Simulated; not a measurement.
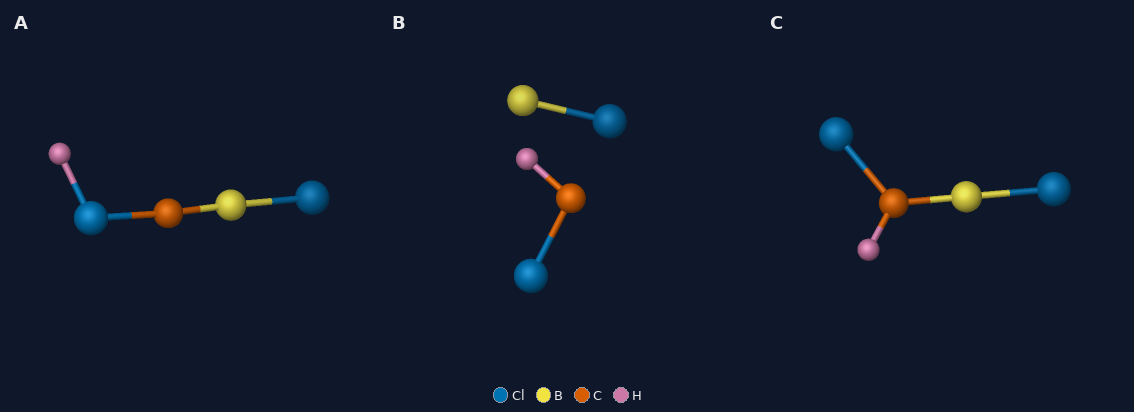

3 stationary structures of one formula. Geometries: PBE0-D4/def2-TZVP. Electronic energies: RHF-CCSD(T) (frozen core)/def2-TZVPP, without zero-point energy. No frequency run is at hand to confirm each as a minimum.

### Which is lowest in energy, and by how much?

C is lowest (Cs); A lies 81.4 kcal/mol above it, B lies 102.4 kcal/mol above it (C1).

Time and hardware: 3 timed runs behind this (CCSD(T)/def2-TZVPP; inputs of 5 atoms) took 11 to 13 s of wall time each, on 2 threads of Intel Xeon Platinum 8581C. The hosts were shared, so the times are rough. The program was a development build.
